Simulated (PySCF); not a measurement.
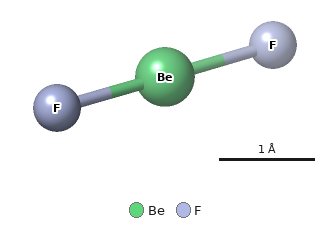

*The input geometry (ball-and-stick view, seen at a tilt). Sticks mark near contacts.*

Bond lengths as drawn: Be–F 1.37 Å.

# Run report: BeF2, single-point calculation

System: BeF2, SMILES [F][Be][F].
Method: HF/pc-1, RHF (PySCF 2.14.0).

The geometry comes from this level: GFN2-xTB.

## Input file (input.py)
```python
# BeF2
from pyscf import gto

mol = gto.M(
    atom='mol.xyz',
    verbose=3,
    max_memory=1860,
    basis='pc-1',
)

hf = mol.RHF()
hf.conv_tol = 1e-10
hf.kernel()
if not hf.converged:
    hf = hf.newton().run(hf.mo_coeff, hf.mo_occ)

e_final = hf.e_tot
print('E = %.10f Eh' % e_final)
```

## File mol.xyz
```
3
BeF2
Be    -0.002860    -0.001640    -0.000220
F     -0.015000    -0.019520     1.368760
F      0.017860     0.021150    -1.368540
```

Run on 1 thread of Arm Neoverse N1, 24 GiB of memory available, shared host.

Launched with:
```bash
OMP_NUM_THREADS=1 python input.py
```

## What the program printed
```
converged SCF energy = -213.606425450186
E = -213.6064254502 Eh
```

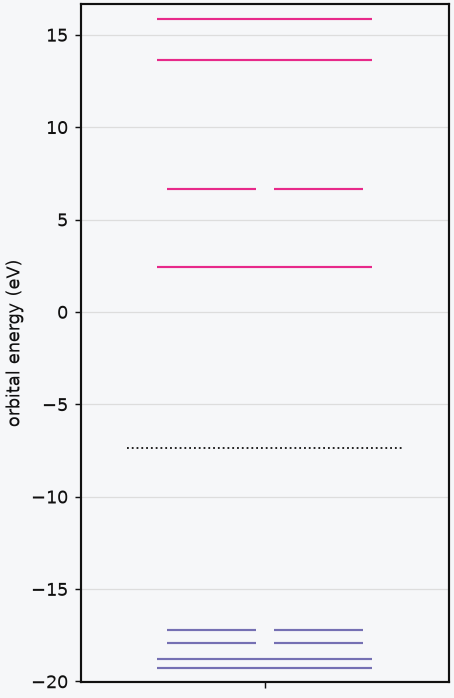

*Orbital energies near the frontier; the dotted line parts filled from empty levels, and levels within 0.02 eV of each other stand side by side.*

Highest filled −17.21 eV, lowest empty 2.44 eV, 19.65 eV apart.

## Results in brief

| quantity | value |
| --- | --- |
| outcome | converged |
| total energy | −213.606425 hartree |
| basis functions | 37 |
| HOMO | −17.21 eV |
| LUMO | 2.44 eV |
| dipole moment | 0.03 D |
| wall time | 1.1 s |
| peak memory | 0.12 GiB |
